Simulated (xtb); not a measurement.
Energy and gradient calculation of C4H14AlN

The run: energy and gradient calculation of C4H14AlN (Al(NMe2Et)H3). Method and program: GFN1-xTB (xtb 6.7.1).

The geometry comes from this level: GFN2-xTB.

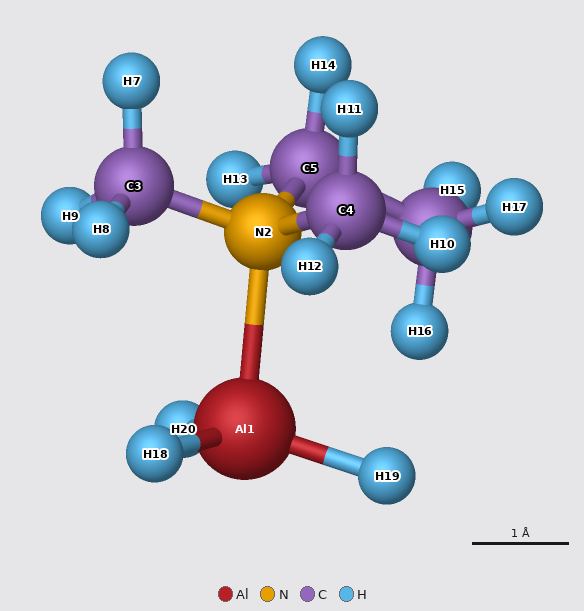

The structure as given in the input (ball-and-stick view, seen at a tilt; atoms are numbered from 1 in the order of the input). Sticks mark near contacts.

The input (coord):
```
$coord
      0.750221271476     -0.078801579397     -3.629124536038  al
      0.731456291059     -0.140368856537      0.280340870588  n
      2.745526394685     -1.881619199551      0.977007303693  c
      1.387852660448      2.404487520974      1.075102986822  c
     -1.643192454407     -1.010190894441      1.400891770708  c
     -3.928060311692      0.401642390528      0.385428540379  c
      2.899104436833     -2.092588224104      3.029646717523  h
      4.531676630420     -1.190225102334      0.225860066415  h
      2.363820614772     -3.718017252940      0.122718814533  h
     -0.120470040445      3.701576635656      0.560927405573  h
      1.736620514009      2.511332636060      3.111887598466  h
      3.083201555894      2.982441358929      0.054367420605  h
     -1.840026327548     -3.003077168210      0.893916045993  h
     -1.548271511167     -0.866250455528      3.473222130756  h
     -5.647578804273     -0.557525898548      0.970393262257  h
     -3.836049546684      0.418706617433     -1.671878496979  h
     -4.008354774727      2.336343996920      1.069263733097  h
      3.685457271813      0.060206674331     -4.073153483541  h
     -0.735084565218      2.421154905393     -4.236803765933  h
     -0.607830407986     -2.699228104632     -4.020033282178  h
$end
```

Hardware: 1 thread of AMD EPYC (Zen 5), 64 GiB of memory available, shared host.

Launch command:
```bash
xtb --gfn 1 --grad --uhf 0 -- coord | tee coord.out
```

Output:
```
* xtb version 6.7.1
   ID    Z sym.   atoms
    1   13 al     1
    2    7 n      2
    3    6 c      3-6
    4    1 h      7-20

           -------------------------------------------------
          |                Calculation Setup                |
           -------------------------------------------------

          program call               : xtb --gfn 1 --grad --uhf 0 -- coord
          coordinate file            : coord
          omp threads                :                     1

           -------------------------------------------------
          |                 G F N 1 - x T B                 |
           -------------------------------------------------

      * Hamiltonian:
        H0-scaling (s, p, d)           1.850000    2.250000    2.000000
        zeta-weighting                 0.000000
      * Dispersion:
        s8                             2.400000
        a1                             0.630000
        a2                             5.000000
        s9                             0.000000
      * Repulsion:
        kExp                           1.500000
        rExp                           1.000000
      * Coulomb:
        alpha                          2.000000
        third order                    atomic
        anisotropic                    false
      * Halogen bond correction:
        rad-scale                      1.300000
        damping                        0.440000

          ...................................................
          :                      SETUP                      :
          :.................................................:
          :  # basis functions                  58          :
          :  # atomic orbitals                  57          :
          :  # shells                           41          :
          :  # electrons                        38          :
          :  # halogen bonds                     0          :
          :  max. iterations                   250          :
          :  Hamiltonian                  GFN1-xTB          :
          :  restarted?                      false          :
          :  GBSA solvation                  false          :
          :  PC potential                    false          :
          :  electronic temp.          300.0000000     K    :
          :  accuracy                    1.0000000          :
          :  -> integral cutoff          0.2500000E+02      :
          :  -> integral neglect         0.1000000E-07      :
          :  -> SCF convergence          0.1000000E-05 Eh   :
          :  -> wf. convergence          0.2000000E-04 e    :
          :  Broyden damping             0.4000000          :
          :  net charge                          0          :
          :  unpaired electrons                  0          :
          ...................................................

 iter      E             dE          RMSdq      gap      omega  full diag
   1    -20.6307459 -0.206307E+02  0.686E+00    5.88       0.0  T
   2    -20.7210503 -0.903044E-01  0.414E+00    7.20       1.0  T
   3    -20.7233844 -0.233414E-02  0.803E-01    6.57       1.0  T
   4    -20.7249017 -0.151727E-02  0.971E-02    6.71       1.0  T
   5    -20.7249421 -0.404529E-04  0.231E-02    6.75       1.0  T
   6    -20.7249446 -0.247459E-05  0.424E-03    6.76       5.3  T
   7    -20.7249447 -0.991567E-07  0.317E-04    6.76      70.5  T
   8    -20.7249447 -0.625956E-09  0.576E-05    6.76     388.3  T
   9    -20.7249447 -0.301945E-10  0.145E-05    6.76    1544.7  T

   *** convergence criteria satisfied after 9 iterations ***

         #    Occupation            Energy/Eh            Energy/eV
      -------------------------------------------------------------
         1        2.0000           -0.7915168             -21.5383
       ...           ...                  ...                  ...
        13        2.0000           -0.5040552             -13.7160
        14        2.0000           -0.4958192             -13.4919
        15        2.0000           -0.4926600             -13.4060
        16        2.0000           -0.4894853             -13.3196
        17        2.0000           -0.4315110             -11.7420
        18        2.0000           -0.4125253             -11.2254
        19        2.0000           -0.4085143             -11.1162 (HOMO)
        20                         -0.1599638              -4.3528 (LUMO)
        21                         -0.1498664              -4.0781
        22                         -0.1408608              -3.8330
        23                         -0.1268089              -3.4506
        24                         -0.1202063              -3.2710
       ...                                ...                  ...
        57                          1.1327903              30.8248
      -------------------------------------------------------------
                  HL-Gap            0.2485504 Eh            6.7634 eV
             Fermi-level           -0.2842390 Eh           -7.7345 eV

 SCC (total)                   0 d,  0 h,  0 min,  0.012 sec
 SCC setup                      ...        0 min,  0.000 sec (  0.722%)
 Dispersion                     ...        0 min,  0.000 sec (  0.439%)
 classical contributions        ...        0 min,  0.000 sec (  0.181%)
 integral evaluation            ...        0 min,  0.003 sec ( 24.650%)
 iterations                     ...        0 min,  0.003 sec ( 23.299%)
 molecular gradient             ...        0 min,  0.006 sec ( 49.797%)
 printout                       ...        0 min,  0.000 sec (  0.846%)

         :::::::::::::::::::::::::::::::::::::::::::::::::::::
         ::                     SUMMARY                     ::
         :::::::::::::::::::::::::::::::::::::::::::::::::::::
         :: total energy             -20.497133636816 Eh    ::
         :: gradient norm              0.028990897118 Eh/a0 ::
         :: HOMO-LUMO gap              6.763400849111 eV    ::
         ::.................................................::
         :: SCC energy               -20.724944711252 Eh    ::
         :: -> electrostatic           0.022346011439 Eh    ::
         :: repulsion energy           0.236519598747 Eh    ::
         :: dispersion energy         -0.008708524311 Eh    ::
         :: halogen bond corr.         0.000000000000 Eh    ::
         :: add. restraining           0.000000000000 Eh    ::
         :: total charge              -0.000000000000 e     ::
         :::::::::::::::::::::::::::::::::::::::::::::::::::::

           -------------------------------------------------
          |                Property Printout                |
           -------------------------------------------------

    * Orbital Energies and Occupations

         #    Occupation            Energy/Eh            Energy/eV
      -------------------------------------------------------------
         1        2.0000           -0.7915168             -21.5383
       ...           ...                  ...                  ...
         7        2.0000           -0.5774989             -15.7145
         8        2.0000           -0.5642985             -15.3553
         9        2.0000           -0.5488188             -14.9341
        10        2.0000           -0.5340693             -14.5328
        11        2.0000           -0.5257747             -14.3071
        12        2.0000           -0.5102517             -13.8847
        13        2.0000           -0.5040552             -13.7160
        14        2.0000           -0.4958192             -13.4919
        15        2.0000           -0.4926600             -13.4060
        16        2.0000           -0.4894853             -13.3196
        17        2.0000           -0.4315110             -11.7420
        18        2.0000           -0.4125253             -11.2254
        19        2.0000           -0.4085143             -11.1162 (HOMO)
        20                         -0.1599638              -4.3528 (LUMO)
        21                         -0.1498664              -4.0781
        22                         -0.1408608              -3.8330
        23                         -0.1268089              -3.4506
        24                         -0.1202063              -3.2710
        25                         -0.1185092              -3.2248
        26                         -0.0796796              -2.1682
        27                         -0.0795162              -2.1637
        28                         -0.0720752              -1.9613
        29                         -0.0486490              -1.3238
        30                         -0.0478001              -1.3007
       ...                                ...                  ...
        57                          1.1327903              30.8248
      -------------------------------------------------------------
                  HL-Gap            0.2485504 Eh            6.7634 eV
             Fermi-level           -0.2842390 Eh           -7.7345 eV

  Mulliken/CM5 charges         n(s)   n(p)   n(d)
     1al    0.26681  0.03596   1.221  1.329  0.183
     2n    -0.22997 -0.54112   1.482  3.748  0.000
     3c     0.04898 -0.03974   0.995  2.956  0.000
     4c     0.04863 -0.03929   0.994  2.958  0.000
     5c     0.08048  0.02882   1.016  2.903  0.000
     6c    -0.09096 -0.23809   1.012  3.079  0.000
     7h     0.01997  0.08115   0.980  0.000  0.000
     8h     0.04415  0.10903   0.956  0.000  0.000
     9h     0.04502  0.10976   0.955  0.000  0.000
    10h     0.04321  0.10831   0.957  0.000  0.000
    11h     0.02056  0.08175   0.979  0.000  0.000
    12h     0.04638  0.11206   0.954  0.000  0.000
    13h     0.03619  0.10396   0.964  0.000  0.000
    14h     0.01541  0.07945   0.985  0.000  0.000
    15h     0.03498  0.08730   0.965  0.000  0.000
    16h     0.05852  0.11862   0.941  0.000  0.000
    17h     0.03384  0.08811   0.966  0.000  0.000
    18h    -0.17453 -0.09566   1.175  0.000  0.000
    19h    -0.17298 -0.09433   1.173  0.000  0.000
    20h    -0.17470 -0.09606   1.175  0.000  0.000

Wiberg/Mayer (AO) data.
largest (>0.10) Wiberg bond orders for each atom

 ---------------------------------------------------------------------------
     #   Z sym  total        # sym  WBO       # sym  WBO       # sym  WBO
 ---------------------------------------------------------------------------
     1  13 al   3.118 --    20 h    0.864    18 h    0.860    19 h    0.859
                             2 n    0.373
     2   7 n    3.341 --     4 c    0.982     3 c    0.979     5 c    0.964
                             1 al   0.373
     3   6 c    3.970 --     7 h    0.983     2 n    0.979     8 h    0.974
                             9 h    0.972
     4   6 c    3.971 --    11 h    0.983     2 n    0.982    10 h    0.976
                            12 h    0.971
     5   6 c    3.969 --     6 c    1.020    14 h    0.977    13 h    0.974
                             2 n    0.964
     6   6 c    3.996 --     5 c    1.020    15 h    0.985    17 h    0.982
                            16 h    0.955
     7   1 h    1.004 --     3 c    0.983
     8   1 h    1.013 --     3 c    0.974
     9   1 h    1.007 --     3 c    0.972
    10   1 h    1.009 --     4 c    0.976
    11   1 h    1.003 --     4 c    0.983
    12   1 h    1.007 --     4 c    0.971
    13   1 h    1.009 --     5 c    0.974
    14   1 h    1.005 --     5 c    0.977
    15   1 h    1.003 --     6 c    0.985
    16   1 h    1.011 --     6 c    0.955
    17   1 h    1.004 --     6 c    0.982
    18   1 h    0.967 --     1 al   0.860
    19   1 h    0.968 --     1 al   0.859
    20   1 h    0.966 --     1 al   0.864
 ---------------------------------------------------------------------------

Topologies differ in total number of bonds
Writing topology from bond orders to xtbtopo.mol

 dipole moment from electron density (au)
     X       Y       Z
  -0.0437  -0.0167   2.3464  total (Debye):    5.965

           -------------------------------------------------
          | TOTAL ENERGY              -20.497133636816 Eh   |
          | GRADIENT NORM               0.028990897118 Eh/α |
          | HOMO-LUMO GAP               6.763400849111 eV   |
           -------------------------------------------------

------------------------------------------------------------------------
------------------------------------------------------------------------
 total:
 *  cpu-time:     0 d,  0 h,  0 min,  0.018 sec
 * ratio c/w:     1.000 speedup
 SCF:
 *  cpu-time:     0 d,  0 h,  0 min,  0.012 sec
 * ratio c/w:     1.000 speedup
```

Standard error:
```
normal termination of xtb
```

Summary:

- outcome: converged
- electrons treated: 38
- total energy: −20.497134 hartree
- dispersion energy: −0.008709 hartree
- basis functions: 58
- largest force: 0.832 eV/Å
- HOMO: −11.12 eV
- LUMO: −4.35 eV
- dipole moment: 5.97 D
- peak memory: 0.074 GiB
